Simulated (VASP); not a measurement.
**CsSnI3: excitons from the Bethe-Salpeter equation**

Wanted: the lowest vertical excitons of CsSnI3 and its absorption. The cell has space group P4/mbm. The start is a cell from a database of measured crystal structures.

Method: LDA; plane waves and PAW (Cs_sv_GW, Sn_d_GW, I_GW), in the first sound run; inputs show where later runs differ, in VASP 6.6.1.

## (1) The starting structure

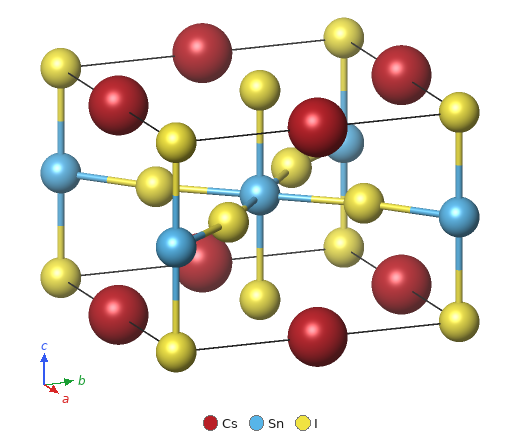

Start, viewed slightly off an axis; caesium red, tin blue, iodine yellow. Some periodic images of atoms are drawn too.

## (2) Ground state

The orbitals come from a self-consistent LDA run. EDIFF is tight for accurate orbitals, and a narrow smearing avoids fractional occupations.

File INCAR:

```
SYSTEM = CsSnI3
PREC = Accurate
ENCUT = 300
EDIFF = 1E-08
NELM = 100
ISMEAR = 0
SIGMA = 0.01
LREAL = .FALSE.
ALGO = Normal
GGA = CA
NBANDS = 54
LORBIT = 11
LWAVE = .TRUE.
LCHARG = .FALSE.
KPAR = 2
```

File POSCAR:

```
CsSnI3
1.0
    8.7182000000      0.0000000000      0.0000000000
    0.0000000000      8.7182000000      0.0000000000
    0.0000000000      0.0000000000      6.1908000000
Cs Sn I
2 2 6
Direct
    0.5000000000      0.0000000000      0.0000000000
    0.0000000000      0.5000000000      0.0000000000
    0.0000000000      0.0000000000      0.5000000000
    0.5000000000      0.5000000000      0.5000000000
    0.0000000000      0.0000000000      0.0000000000
    0.5000000000      0.5000000000      0.0000000000
    0.7763000000      0.2763000000      0.5000000000
    0.7237000000      0.7763000000      0.5000000000
    0.2237000000      0.7237000000      0.5000000000
    0.2763000000      0.2237000000      0.5000000000
```

File KPOINTS:

```
Automatic mesh
0
Gamma
2 2 4
0 0 0
```

The projector-augmented-wave data sets are Cs_sv_GW, Sn_d_GW and I_GW (LDA family, release 64).

Started as:

```sh
$ mpirun -np 16 vasp_std
```

Output:

```text
[banner, memory and clock lines left out]
running   16 mpi-ranks, on    1 nodes
 distrk:  each k-point on    8 cores,    2 groups
 distr:  one band on    1 cores,    8 groups

 POSCAR found type information on POSCAR CsSnI
 POSCAR found :  3 types and      10 ions
|                                                                             |
|           W    W    AA    RRRRR   N    N  II  N    N   GGGG   !!!           |
|           W    W   A  A   R    R  NN   N  II  NN   N  G    G  !!!           |
|           W    W  A    A  R    R  N N  N  II  N N  N  G       !!!           |
|           W WW W  AAAAAA  RRRRR   N  N N  II  N  N N  G  GGG   !            |
|           WW  WW  A    A  R   R   N   NN  II  N   NN  G    G                |
|           W    W  A    A  R    R  N    N  II  N    N   GGGG   !!!           |
|                                                                             |
|     For optimal performance we recommend to set                             |
|       NCORE = 2 up to number-of-cores-per-socket                            |
|     NCORE specifies how many cores store one orbital (NPAR=cpu/NCORE).      |
|     This setting can greatly improve the performance of VASP for DFT.       |
|     The default, NCORE=1 might be grossly inefficient on modern             |
|     multi-core architectures or massively parallel machines. Do your        |
|     Unfortunately you need to use the default for GW and RPA                |
|     calculations (for HF NCORE is supported but not extensively tested      |
|     yet).                                                                   |
|                                                                             |

 LDA part: xc-table for (Slater(with rela. corr.)+CA(PZ))
 , standard interpolation
|                                                                             |
|           W    W    AA    RRRRR   N    N  II  N    N   GGGG   !!!           |
|           W    W   A  A   R    R  NN   N  II  NN   N  G    G  !!!           |
|           W    W  A    A  R    R  N N  N  II  N N  N  G       !!!           |
|           W WW W  AAAAAA  RRRRR   N  N N  II  N  N N  G  GGG   !            |
|           WW  WW  A    A  R   R   N   NN  II  N   NN  G    G                |
|           W    W  A    A  R    R  N    N  II  N    N   GGGG   !!!           |
|                                                                             |
|     The number of bands has been changed from the values supplied in        |
|     The orbitals not found in the WAVECAR file will be initialized with     |
|     random numbers, which is usually adequate. For correlated               |
|     calculations, however, you should redo the groundstate calculation.     |
|     I found NBANDS = 54. Now, NBANDS = 56.                                  |
|                                                                             |

 POSCAR, INCAR and KPOINTS ok, starting setup
 FFT: planning ... GRIDC
 FFT: planning ... GRID_SOFT
 FFT: planning ... GRID
 WAVECAR not read
 entering main loop
       N       E                     dE             d eps       ncg     rms          rms(c)
DAV:   1     0.785146711319E+03    0.78515E+03   -0.22879E+04  1560   0.266E+03
DAV:   2     0.967843706915E+02   -0.68836E+03   -0.65876E+03  2000   0.719E+02
DAV:   3    -0.277515022458E+02   -0.12454E+03   -0.12361E+03  1936   0.191E+02
DAV:   4    -0.356165319413E+02   -0.78650E+01   -0.78499E+01  1752   0.476E+01
DAV:   5    -0.361302545325E+02   -0.51372E+00   -0.51353E+00  1920   0.154E+01    0.476E+00
DAV:   6    -0.354976413227E+02    0.63261E+00   -0.11414E+00  1880   0.912E+00    0.294E+00
DAV:   7    -0.353613853608E+02    0.13626E+00   -0.64942E-01  1736   0.434E+00    0.129E+00
DAV:   8    -0.353562493375E+02    0.51360E-02   -0.12419E-01  1664   0.407E+00    0.249E-01
DAV:   9    -0.353536799533E+02    0.25694E-02   -0.12624E-02  1744   0.175E+00    0.975E-02
DAV:  10    -0.353537459143E+02   -0.65961E-04   -0.18912E-03  1904   0.341E-01    0.367E-02
DAV:  11    -0.353537584756E+02   -0.12561E-04   -0.20724E-04  1984   0.111E-01    0.223E-02
DAV:  12    -0.353537530029E+02    0.54727E-05   -0.36109E-05  1808   0.277E-02    0.302E-03
DAV:  13    -0.353537533704E+02   -0.36749E-06   -0.53670E-06  1912   0.101E-02    0.234E-03
DAV:  14    -0.353537534205E+02   -0.50119E-07   -0.57221E-07  1856   0.525E-03    0.903E-04
DAV:  15    -0.353537534201E+02    0.39836E-09   -0.36197E-08  1128   0.107E-03
   1 F= -.35353753E+02 E0= -.35353753E+02  d E =-.392542E-12
 writing wavefunctions
```

It took 28 s on 16 MPI ranks of AMD EPYC 7R43, shared host; peak memory 2.6 GiB; 7.2 min of CPU time.

The logs omit lines about the potential files and the build; timing stands in the text.

OUTCAR, selected parts (step 2):

```text
ion  position               nearest neighbor table
   1  0.500  0.000  0.000-
   2  0.000  0.500  0.000-
   3  0.000  0.000  0.500-   5 3.10   5 3.10   8 3.10   9 3.10  10 3.10   7 3.10
   4  0.500  0.500  0.500-   6 3.10   6 3.10   8 3.10   9 3.10  10 3.10   7 3.10
   5  0.000  0.000  0.000-   3 3.10   3 3.10
   6  0.500  0.500  0.000-   4 3.10   4 3.10
   7  0.776  0.276  0.500-   3 3.10   4 3.10
   8  0.724  0.776  0.500-   3 3.10   4 3.10
   9  0.224  0.724  0.500-   3 3.10   4 3.10
  10  0.276  0.224  0.500-   3 3.10   4 3.10

  LATTYP: Found a simple tetragonal cell.
 ALAT       =     8.7182000000
 C/A-ratio  =     0.7101007089

 Subroutine GETGRP returns: Found 16 space group operations
 (whereof  8 operations were pure point group operations)

The static configuration has the point symmetry C_4h.
 The point group associated with its full space group is D_4h.

 Found      9 irreducible k-points:

   k-points           NKPTS =      9   k-points in BZ     NKDIM =      9   number of bands    NBANDS=     56

   dimension x,y,z NGX =    50 NGY =   50 NGZ =   36
   dimension x,y,z NGXF=   100 NGYF=  100 NGZF=   72

   ENCUT  =  300.0 eV  22.05 Ry    4.70 a.u.  12.31 12.31  8.74*2*pi/ulx,y,z

   NELECT =      88.0000    total number of electrons

 k-points in reciprocal lattice and weights: Automatic mesh
   0.00000000  0.00000000  0.00000000       0.062
   0.50000000  0.00000000  0.00000000       0.125
   0.50000000  0.50000000  0.00000000       0.062
   0.00000000  0.00000000  0.25000000       0.125
   0.50000000  0.00000000  0.25000000       0.250
   0.50000000  0.50000000  0.25000000       0.125
   0.00000000  0.00000000  0.50000000       0.062
   0.50000000  0.00000000  0.50000000       0.125
   0.50000000  0.50000000  0.50000000       0.062

 average (electrostatic) potential at core
       1 -71.5011       2 -71.5011       3 -78.9818       4 -78.9818       5 -93.9023
       6 -93.9023       7 -93.8925       8 -93.8925       9 -93.8925      10 -93.8925

 E-fermi :   2.7854

 k-point     1 :       0.0000    0.0000    0.0000
  band No.  band energies     occupation
    ...
     40       0.6230      2.00000
     41       0.6419      2.00000
     42       0.6419      2.00000
     43       1.0188      2.00000
     44       1.9681      2.00000
     45       3.5039      0.00000
     46       3.5039      0.00000
     47       4.7405      0.00000
     48       5.6849      0.00000
     49       5.7974      0.00000
    ...

 k-point     2 :       0.5000    0.0000    0.0000
  band No.  band energies     occupation
    ...
     40       0.4563      2.00000
     41       0.6258      2.00000
     42       0.6258      2.00000
     43       0.8184      2.00000
     44       0.8184      2.00000
     45       5.2785      0.00000
     46       5.2785      0.00000
     47       5.4934      0.00000
     48       5.4934      0.00000
     49       5.8312      0.00000
    ...

 k-point     3 :       0.5000    0.5000    0.0000
  band No.  band energies     occupation
    ...
     40       0.4714      2.00000
     41       0.4907      2.00000
     42       0.4907      2.00000
     43       1.1804      2.00000
     44       1.1804      2.00000
     45       3.8047      0.00000
     46       3.8047      0.00000
     47       6.3909      0.00000
     48       6.3910      0.00000
     49       6.4943      0.00000
    ...

  Total       -3.5971169     -3.5971169     -3.6818233      0.0000000     -0.0000000      0.0000000
  in kB      -12.2479867    -12.2479867    -12.5364072      0.0000000     -0.0000000      0.0000000
  external PRESSURE =     -12.3441269 kB  Pullay stress =       0.0000000 kB

  energy-cutoff  :      300.00
  volume of cell :      470.54
      direct lattice vectors                 reciprocal lattice vectors
     8.718200000  0.000000000  0.000000000     0.114702576  0.000000000  0.000000000
     0.000000000  8.718200000  0.000000000     0.000000000  0.114702576  0.000000000
     0.000000000  0.000000000  6.190800000     0.000000000  0.000000000  0.161530012

 POSITION                                       TOTAL-FORCE (eV/Angst)
 -----------------------------------------------------------------------------------
      4.35910      0.00000      0.00000        -0.000000     -0.000000     -0.000000
      0.00000      4.35910      0.00000        -0.000000     -0.000000     -0.000000
      0.00000      0.00000      3.09540        -0.000000     -0.000000     -0.000000
      4.35910      4.35910      3.09540        -0.000000     -0.000000     -0.000000
      0.00000      0.00000      0.00000        -0.000000     -0.000000     -0.000000
      4.35910      4.35910      0.00000        -0.000000     -0.000000     -0.000000
      6.76794      2.40884      3.09540         0.048103      0.048103     -0.000000
      6.30936      6.76794      3.09540        -0.048103      0.048103     -0.000000
      1.95026      6.30936      3.09540        -0.048103     -0.048103     -0.000000
      2.40884      1.95026      3.09540         0.048103     -0.048103      0.000000
 -----------------------------------------------------------------------------------
    total drift:                               -0.000000      0.000000     -0.000000

  FREE ENERGIE OF THE ION-ELECTRON SYSTEM (eV)
  ---------------------------------------------------
  free  energy   TOTEN  =       -35.3537534201 eV

  energy  without entropy=      -35.3537534201  energy(sigma->0) =      -35.35375342

 total charge
# of ion       s       p       d       f       tot
--------------------------------------------------
    1        1.971   5.269   0.023   0.003   7.266
    2        1.971   5.269   0.023   0.003   7.266
    3        1.460   0.604  10.051   0.013  12.127
    4        1.460   0.604  10.051   0.013  12.127
    5        1.617   3.117   0.015   0.000   4.749
    6        1.617   3.117   0.015   0.000   4.749
    7        1.617   3.119   0.015   0.000   4.751
    8        1.617   3.119   0.015   0.000   4.751
    9        1.617   3.119   0.015   0.000   4.751
   10        1.617   3.119   0.015   0.000   4.751
--------------------------------------------------
tot         16.563  30.456  20.237   0.032  67.288

[... 3 further parts left out ...]
```

The gap is read on the k-mesh alone, so it is an upper bound where the band edges lie off the mesh.

A gap read on the k-mesh alone can miss the band edges.

Numbers from this step:

- free energy (TOTEN): -35.35 eV
- Fermi energy: 2.785 eV
- pressure: -1.234 GPa
- gap on the k-mesh: 0.2593 eV
- least direct gap on the k-mesh: 0.2593 eV

The cell has a gap of 0.259 eV on this mesh. Spin-orbit coupling is left out, which can shift or reorder these edges. Forces of up to 0.068 eV/Å remain in these settings.

## (3) Empty bands

ALGO = Exact makes the empty bands from the converged ground state in one step. LOPTICS writes the k-derivatives of the orbitals (WAVEDER), which give the long-wavelength limit of the screening.

File INCAR:

```
SYSTEM = CsSnI3
PREC = Accurate
ENCUT = 300
ISMEAR = 0
SIGMA = 0.01
LREAL = .FALSE.
GGA = CA
NBANDS = 1072
ALGO = Exact
NELM = 1
LWAVE = .TRUE.
LCHARG = .FALSE.
LOPTICS = .TRUE.
NEDOS = 1000
CSHIFT = 0.1
```

POSCAR is that of step 2.

KPOINTS is that of step 2.

Started as:

```sh
$ mpirun -np 16 vasp_std
```

Output:

```text
[banner, memory and clock lines left out]
running   16 mpi-ranks, on    1 nodes
 distrk:  each k-point on   16 cores,    1 groups
 distr:  one band on    1 cores,   16 groups

 POSCAR found type information on POSCAR CsSnI
 POSCAR found :  3 types and      10 ions
 [... a notice as in an earlier step ...]

 LDA part: xc-table for (Slater(with rela. corr.)+CA(PZ))
 , standard interpolation
 found WAVECAR, reading the header
  number of bands has changed, file:    56 present:  1072
  trying to continue reading WAVECAR, but it might fail
 POSCAR, INCAR and KPOINTS ok, starting setup
 FFT: planning ... GRIDC
 FFT: planning ... GRID_SOFT
 FFT: planning ... GRID
 reading WAVECAR
 random initialization beyond band           56
 the WAVECAR file was read successfully
 initial charge from wavefunction
 entering main loop
       N       E                     dE             d eps       ncg     rms          rms(c)
DIA:   1    -0.353537534248E+02   -0.35354E+02    0.00000E+00     0   0.000E+00
   1 F= -.35353753E+02 E0= -.35353753E+02  d E =-.207247E-12
 writing wavefunctions
 optical routines
 imaginary and real dielectric function
 recalculating local potential from charge density
 direction            1
 direction            2
 direction            3
```

The job ended after 6.5 min (16 MPI ranks; peak memory 9.9 GiB; 1.7 h of CPU time).

Parts of OUTCAR (step 3):

```text
 Found      9 irreducible k-points:

   k-points           NKPTS =      9   k-points in BZ     NKDIM =      9   number of bands    NBANDS=   1072

   NELECT =      88.0000    total number of electrons

 E-fermi :   2.7861

 k-point     1 :       0.0000    0.0000    0.0000
  band No.  band energies     occupation
    ...
     40       0.6231      2.00000
     41       0.6419      2.00000
     42       0.6419      2.00000
     43       1.0189      2.00000
     44       1.9682      2.00000
     45       3.5039      0.00000
     46       3.5039      0.00000
     47       4.7405      0.00000
     48       5.6849      0.00000
     49       5.7975      0.00000
    ...

 k-point     2 :       0.5000    0.0000    0.0000
  band No.  band energies     occupation
    ...
     40       0.4563      2.00000
     41       0.6258      2.00000
     42       0.6258      2.00000
     43       0.8185      2.00000
     44       0.8185      2.00000
     45       5.2785      0.00000
     46       5.2785      0.00000
     47       5.4934      0.00000
     48       5.4934      0.00000
     49       5.8312      0.00000
    ...

  Total       -3.5958032     -3.5958032     -3.6810616     -0.0000000      0.0000000      0.0000000
  in kB      -12.2435137    -12.2435137    -12.5338140     -0.0000000      0.0000000      0.0000000
  external PRESSURE =     -12.3402805 kB  Pullay stress =       0.0000000 kB

 POSITION                                       TOTAL-FORCE (eV/Angst)
 -----------------------------------------------------------------------------------
      4.35910      0.00000      0.00000         0.000000      0.000000     -0.000000
      0.00000      4.35910      0.00000         0.000000      0.000000     -0.000000
      0.00000      0.00000      3.09540         0.000000      0.000000     -0.000000
      4.35910      4.35910      3.09540         0.000000      0.000000     -0.000000
      0.00000      0.00000      0.00000         0.000000      0.000000     -0.000000
      4.35910      4.35910      0.00000         0.000000      0.000000     -0.000000
      6.76794      2.40884      3.09540         0.048103      0.048103     -0.000000
      6.30936      6.76794      3.09540        -0.048103      0.048103      0.000000
      1.95026      6.30936      3.09540        -0.048103     -0.048103     -0.000000
      2.40884      1.95026      3.09540         0.048103     -0.048103     -0.000000
 -----------------------------------------------------------------------------------
    total drift:                               -0.000000      0.000000     -0.000000

  FREE ENERGIE OF THE ION-ELECTRON SYSTEM (eV)
  ---------------------------------------------------
  free  energy   TOTEN  =       -35.3537534248 eV

  energy  without entropy=      -35.3537534248  energy(sigma->0) =      -35.35375342

 plasma frequency squared (from intraband transitions) (eV^2)
  --------------------------------------------------------------------------------------
       0.000       0.000      -0.000
       0.000       0.000       0.000
      -0.000       0.000       0.000

[... 8 parts as in an earlier step ...]

[... 5 further parts left out ...]
```

WAVECAR now holds 1072 bands for 88 electrons. Its independent-particle dielectric tensor has xx, yy, zz = 132.8, 132.8, 184.4 on this mesh, which isn't tested for convergence in mesh or bands and lacks local fields. A value this large is set by the few k points at the smallest gap, and it enters the screening of any GW step.

(Part 1 of 3 ends here.)

[Lines on the potential files, build, host, timing and source positions are cut from VASP's logs without a mark.]

[Logs are printed without paths, hosts, clocks, repeated set-up lines and the standing remarks that a program may print on its own settings, such as how far it seeks lower states.]

[Hosts, paths, dates, database ids (printed as entryN), source tags and the programs' standing remarks are cut or masked in the printed files.]

[Pressures printed for these runs are not shown converged in the cutoff: they can be off by several GPa and have the wrong sign.]

[In band tables of VASP the shares of atoms and orbitals are scaled to a sum of 1 inside the atoms' spheres.]
